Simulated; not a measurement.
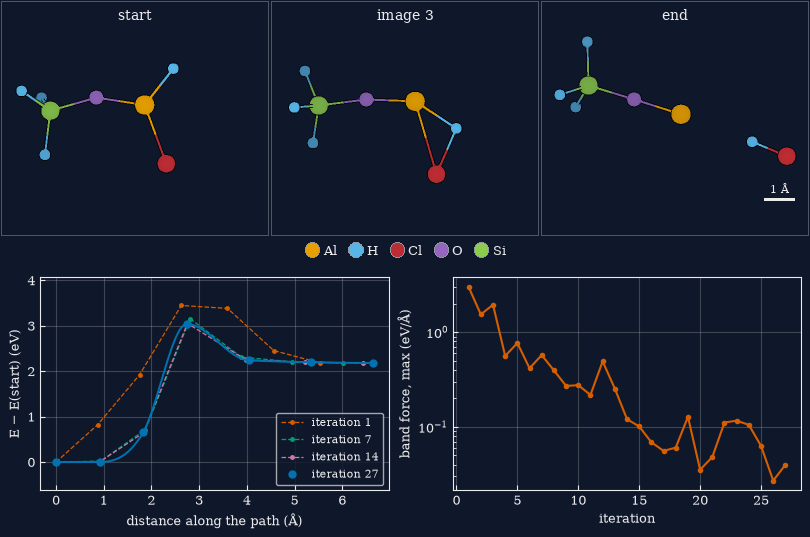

A nudged-elastic-band calculation for AlSiH₄OCl. Images are numbered from 0 (start) to 6 (end). The plot follows the band through its iterations. Style: ball-and-stick. Shown at a tilt.

All numbers below come from RKS PBE0-D4/6-31G* in the program. Run with 5 movable images; climbing image; force threshold 0.05 eV/Å; iteration limit 60; starting path through a guess of the saddle point.

Did the band converge, and can the barrier be trusted?

The result is final at these settings. The band converged in 27 iterations. The largest component of the band force went from 3 to 0.04 eV/Å. The climbing image converged on the top of the path. Its vibrational analysis gives one imaginary mode (1047i cm⁻¹), as a transition state must have. The first iteration put the highest image at 3.45 eV. Forward barrier 3.04 eV, backward barrier 0.86 eV, with image 3 at the top; the reaction energy is +2.18 eV.

Wall time of the runs: PBE0-D4/6-31G* vibrational analysis, 2 min; PBE0-D4/6-31G* path search (8 atoms), 7.7 min. They ran on one thread of Arm Neoverse V1. Each time covers all that its run computed. The hosts were shared, so the times are rough. The program was a development build.
